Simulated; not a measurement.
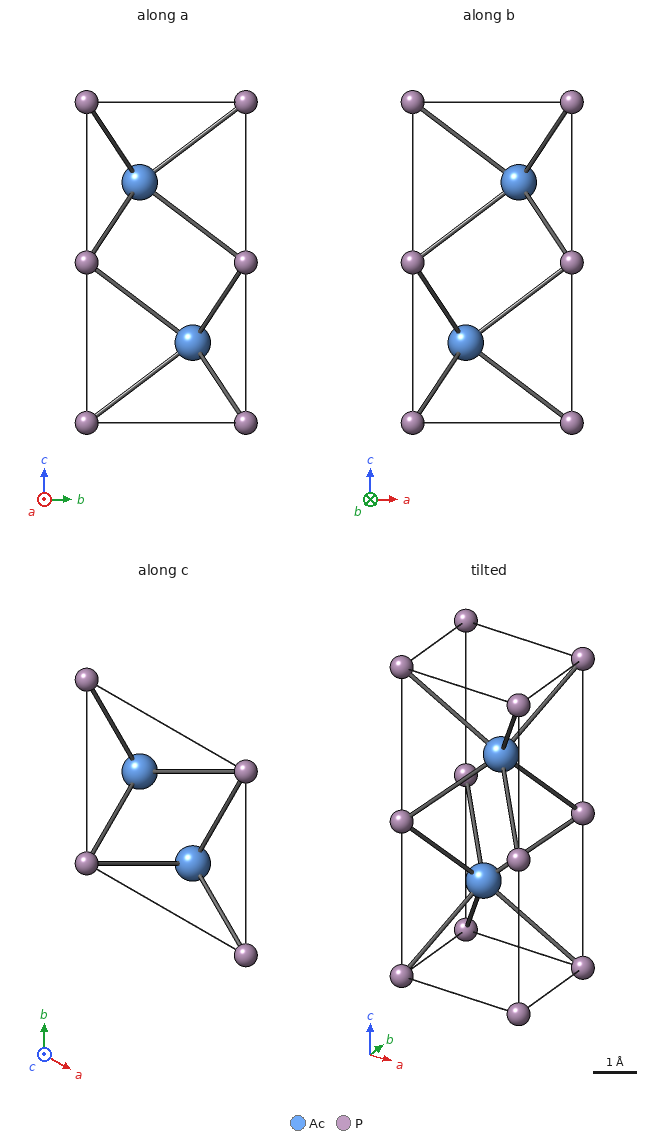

We look at a ball-and-stick model of the crystal along the a axis, along the b axis, along the c axis and slightly off an axis. The wireframe shows the conventional unit cell.

Lattice parameters: a = 4.322 Å, b = 4.322 Å, c = 7.547 Å, α = 90.00°, β = 90.00°, γ = 120.00°.

Give the structure in the form of a table of Wyckoff sites.

Answer. Space group P6_3/mmc (No. 194).
```
atom  site       x       y       z
  Ac    2c  0.3333  0.6667  0.2500
   P    2a  0.0000  0.0000  0.0000
```

The cell started as a structure type filled with these elements by a generator (whether the compound takes this form wasn't checked). The cell was then strained or its atoms displaced on purpose. It was relaxed at fixed volume with DFT PBE, scalar-relativistic, plane waves, PAW.

The PBE fixed-volume relaxation behind this (4 atoms in its input) took 26 s of wall time on 2 threads of Arm Neoverse V1, with a peak memory of 0.8 GiB. The host was shared, so the time is rough. The program was a development build.
